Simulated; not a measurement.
# Calculations on BH$_{5}$O

**1. Relaxation**

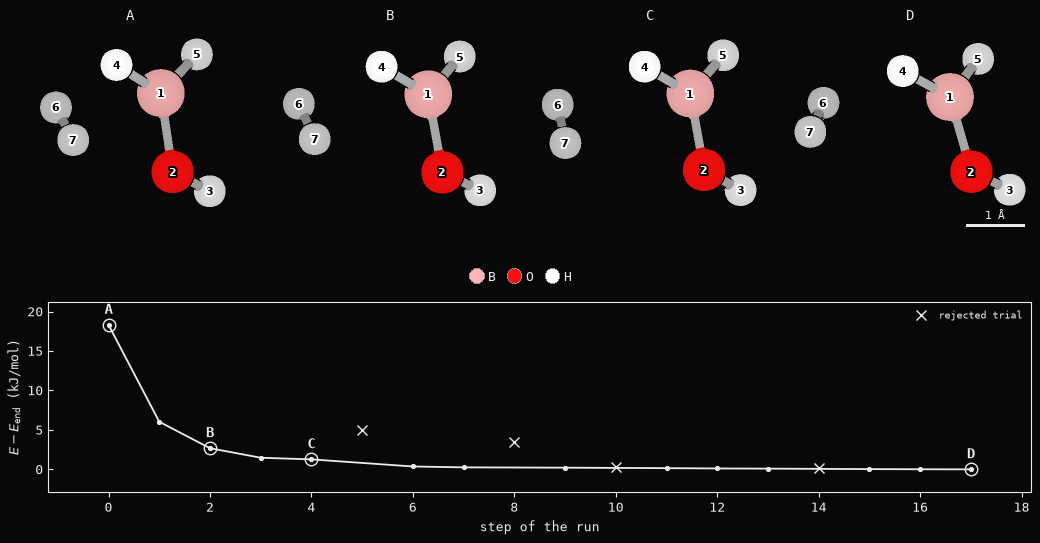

Frames of a relaxation of BH5O, marked on the history of the run. The picture is a ball-and-stick view, seen at a tilt.

The run was meant to prepare an end point of a later path (reaction) calculation, from a guessed geometry; whether the relaxed structure still is that end point isn't judged here.

Computed with RKS PBE-D4/def2-SVPD. Settings: no spin polarisation; force threshold 0.03 eV/Å; at most 50 steps.

### Describe the path.

The atom that moves furthest after the best rigid fit is H7 (0.78 Å). Largest moves by element: H 0.78 Å, O 0.38 Å, B 0.20 Å. Near-neighbour distances that change, for instance: H6–H7 0.722 → 0.768 Å, B1–O2 1.385 → 1.359 Å. After 13 accepted moves (17 points after the start) the energy has fallen by 18.3 kJ/mol. The largest force component goes from 1.3 to 0.028 eV/Å. The line search rejected the trial steps at points 5, 8, 10, 14 of the run, counted from 0. The forces were under the threshold at step 7 (counted from 0), but the run went on from there. From step 0 to 2: H6 moves most (0.39 Å), energy −15.6 kJ/mol. From step 2 to 4: H7 moves most (0.20 Å), energy −1.42 kJ/mol. From step 4 to 17: H7 moves most (0.32 Å), energy −1.26 kJ/mol.

```
step  E − E(0), kJ/mol  largest force component, eV/Å      note
   0              0.00                         1.3497          
   1            -12.28                         0.5315          
   2            -15.63                         0.6440          
   3            -16.84                         0.5892          
   4            -17.05                         0.5094          
   5            -13.29                         1.0621  rejected
   6            -17.95                         0.0882          
   7            -18.06                         0.0141          
   8            -14.78                         0.9884  rejected
   9            -18.10                         0.0313          
  10            -17.97                         0.2373  rejected
  11            -18.16                         0.0270          
  12            -18.20                         0.0918          
  13            -18.22                         0.0680          
  14            -18.19                         0.0760  rejected
  15            -18.28                         0.0534          
  16            -18.30                         0.0320          
  17            -18.31                         0.0276
```

**2. Relaxation**

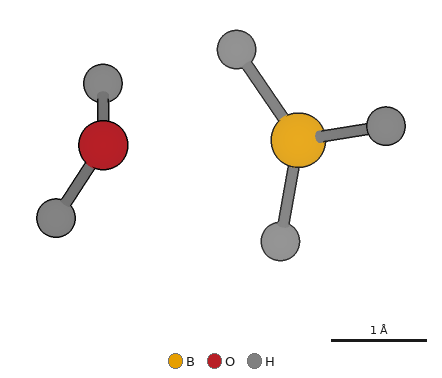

This is the input geometry for a relaxation of BH₅O. The picture is a ball-and-stick view, seen at a tilt.

The run was meant to prepare an end point of a later path (reaction) calculation, from a guessed geometry; whether the relaxed structure still is that end point isn't judged here.

Theory: RKS PBE-D4/def2-SVPD.

Input file:
```yaml
crystal:
  periodic: [false, false, false]
  atoms:
    - { symbol: B, position_ang: [0.051251, 0.387297, -0.419561] }
    - { symbol: O, position_ang: [0.004532, 0.00954, 2.149194] }
    - { symbol: H, position_ang: [-0.9135, -0.283003, 2.295547] }
    - { symbol: H, position_ang: [1.079116, -0.15988, -0.745606] }
    - { symbol: H, position_ang: [-1.024922, -0.107936, -0.675254] }
    - { symbol: H, position_ang: [0.09407, 1.496871, 0.040386] }
    - { symbol: H, position_ang: [-0.078847, 0.937912, 1.810892] }
basis:
  gaussian: { orbitals: def2-SVPD }
hamiltonian:
  xc: pbe
  dispersion: d4
relax:
  f_tol: 0.03
  max_steps: 50
output:
  orbitals: {}
```

Launched with:
```bash
dft run input.yaml --threads 1 --pin off --max-ram 2048MiB --backend cpu --events-out ev --progress --plain --runs-dir out
```

Question: Predict the outcome.

Answer: Over 13 accepted moves (16 points after the start) the energy falls by 0.565 eV. The largest force component goes from 0.6 to 0.014 eV/Å. The line search rejected the trial steps at points 8, 9, 12 of the run, counted from 0. The forces were under the threshold at step 7 (counted from 0), but the run went on from there. The atom that moves furthest after the best rigid fit is H7 (0.80 Å). By element the largest moves are H 0.80 Å, O 0.59 Å, B 0.35 Å. Among the contacts that change: B1–O2 2.597 → 1.707 Å, B1–H6 1.202 → 1.226 Å, O2–H7 0.992 → 0.976 Å, B1–H4 1.209 → 1.221 Å. Bond angles that change, for instance: H4–B1–H5 120.9° → 115.9°, H4–B1–H6 119.4° → 115.5°, H3–O2–H7 104.7° → 106.7°.

Final geometry:

```xyz
7

B    -0.0559    0.3635   -0.0824
O    -0.1269   -0.0498    1.5721
H    -1.0029    0.2065    1.9174
H     1.0803    0.0250   -0.3728
H    -0.9525   -0.3227   -0.5465
H    -0.2626    1.5724   -0.0850
H     0.5322    0.4859    2.0528
```

The end point in the same view:

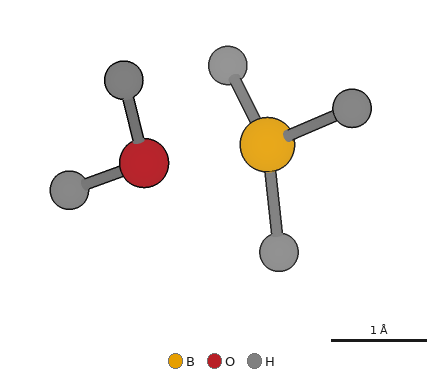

**3. Path**

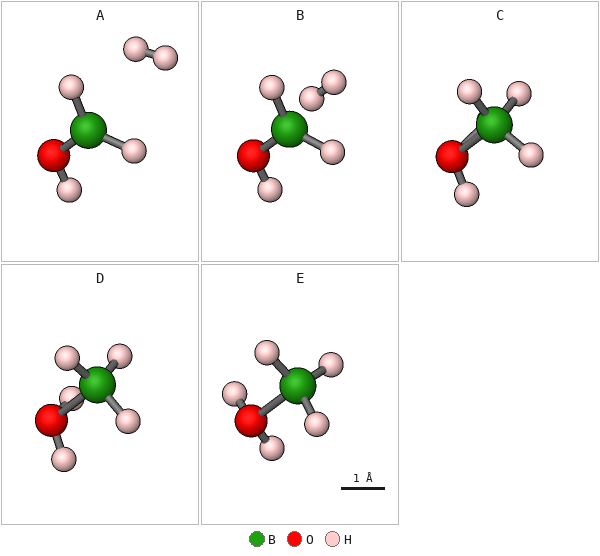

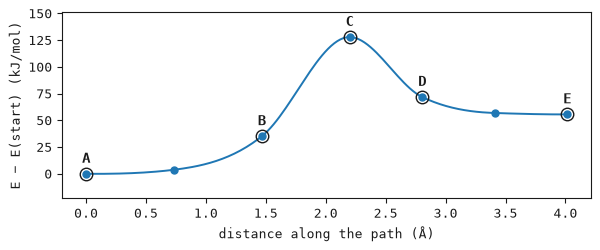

A nudged-elastic-band calculation for BH5O, made up at the start of BH$_{3}$O and H$_{2}$. Images are numbered from 0 (start) to 6 (end). Frames A to E are images 0, 2, 3, 4, 6. The picture is a ball-and-stick view, seen from a free direction.

Level of theory: RKS PBE-D4/def2-SVPD.

Input file:
```yaml
crystal:
  periodic: [false, false, false]
  atoms:
    - { symbol: B, position_ang: [-0.074883, -0.40426, 0.238092] }
    - { symbol: O, position_ang: [-0.103274, -0.870848, 1.514674] }
    - { symbol: H, position_ang: [-1.000949, -0.933793, 1.883711] }
    - { symbol: H, position_ang: [1.016501, -0.309509, -0.281875] }
    - { symbol: H, position_ang: [-1.107206, -0.113889, -0.338321] }
    - { symbol: H, position_ang: [-0.048183, 2.568066, 0.492432] }
    - { symbol: H, position_ang: [0.529694, 2.345033, 0.946886] }
basis:
  gaussian: { orbitals: def2-SVPD }
hamiltonian:
  xc: pbe
  dispersion: d4
neb:
  order_check: false
  images: 5
  f_tol: 0.03
  max_iterations: 60
  final_atoms:
    - { symbol: B, position_ang: [-0.14348711, 0.37388194, -0.08332582] }
    - { symbol: O, position_ang: [0.03267563, -0.05129561, 1.56025691] }
    - { symbol: H, position_ang: [-0.82625976, 0.07495785, 2.00591141] }
    - { symbol: H, position_ang: [0.98923526, 0.20354446, -0.50503423] }
    - { symbol: H, position_ang: [-0.97964627, -0.4326865, -0.45824806] }
    - { symbol: H, position_ang: [-0.51949494, 1.54037877, -0.03903885] }
    - { symbol: H, position_ang: [0.6586772, 0.5720191, 1.97507764] }
  initial_path:
    images:
      - { positions_ang: [[-0.074883, -0.40426, 0.238092], [-0.103274, -0.870848, 1.514674], [-1.000949, -0.933793, 1.883711], [1.016501, -0.309509, -0.281875], [-1.107206, -0.113889, -0.338321], [-0.048183, 2.568066, 0.492432], [0.529694, 2.345033, 0.946886]] }
      - { positions_ang: [[-0.04950411, -0.26559709, 0.15684538], [-0.06602767, -0.58616534, 1.59448471], [-0.96604573, -0.72735214, 1.95251896], [1.02074547, -0.19511205, -0.38944591], [-1.08200496, -0.07290435, -0.42439456], [-0.01439029, 2.18438568, 0.49055044], [0.36892728, 1.9435453, 1.07503998]] }
      - { positions_ang: [[-0.02412521, -0.12693418, 0.07559876], [-0.02878134, -0.30148268, 1.67429542], [-0.93114245, -0.52091128, 2.02132692], [1.02498994, -0.0807151, -0.49701681], [-1.05680391, -0.03191971, -0.51046812], [0.01940243, 1.80070536, 0.48866888], [0.20816055, 1.5420576, 1.20319396]] }
      - { positions_ang: [[0.00125368, 0.01172873, -0.00564787], [0.00846499, -0.01680003, 1.75410612], [-0.89623918, -0.31447042, 2.09013488], [1.0292344, 0.03368185, -0.60458772], [-1.03160287, 0.00906494, -0.59654168], [0.05319514, 1.41702503, 0.48678732], [0.04739383, 1.1405699, 1.33134794]] }
      - { positions_ang: [[-0.04699325, 0.13244647, -0.03154052], [0.0165352, -0.02829855, 1.68948972], [-0.87291271, -0.184661, 2.06206039], [1.01590136, 0.09030272, -0.57140322], [-1.014284, -0.13818554, -0.55044381], [-0.13770155, 1.45814294, 0.31151193], [0.25115495, 0.95105297, 1.5459245]] }
      - { positions_ang: [[-0.09524018, 0.2531642, -0.05743317], [0.02460541, -0.03979708, 1.62487331], [-0.84958623, -0.05485157, 2.0339859], [1.00256831, 0.14692359, -0.53821872], [-0.99696514, -0.28543602, -0.50434594], [-0.32859825, 1.49926086, 0.13623654], [0.45491608, 0.76153603, 1.76050107]] }
      - { positions_ang: [[-0.14348711, 0.37388194, -0.08332582], [0.03267563, -0.05129561, 1.56025691], [-0.82625976, 0.07495785, 2.00591141], [0.98923526, 0.20354446, -0.50503423], [-0.97964627, -0.4326865, -0.45824806], [-0.51949494, 1.54037877, -0.03903885], [0.6586772, 0.5720191, 1.97507764]] }
```

Command:
```bash
dft run input.yaml --threads 1 --pin off --max-ram 2048MiB --backend cpu --events-out ev --progress --plain --runs-dir out
```

### What happens along the path, and what is the barrier?

Breaking: H–H (0.77 → 2.53 Å). Forming: B–H (2.98 → 1.23 Å), H–O (3.33 → 0.98 Å). The highest point, image 3, lies 127.9 kJ/mol above the start and 72.4 kJ/mol above the end; the end is at +55.6 kJ/mol relative to the start. The band converged in 11 iterations. The largest component of the band force went from 4.3 to 0.029 eV/Å. The climbing image converged on the top of the path. Its vibrational analysis gives one imaginary mode (1176i cm⁻¹), as a transition state must have.

Limits of the set-up: the start holds two separate molecules, 2.9 Å apart at their closest, whose relative position is a soft coordinate.

Wall-clock times: PBE-D4/def2-SVPD relaxation (2 runs, 7 atoms), 20 s each; PBE-D4/def2-SVPD vibrational analysis, 28 s; PBE-D4/def2-SVPD path search (7 atoms), 66 s. They ran on one thread of Arm Neoverse V2. Each time covers all that its run computed. The hosts were shared, so the times are rough. The program was a development build.
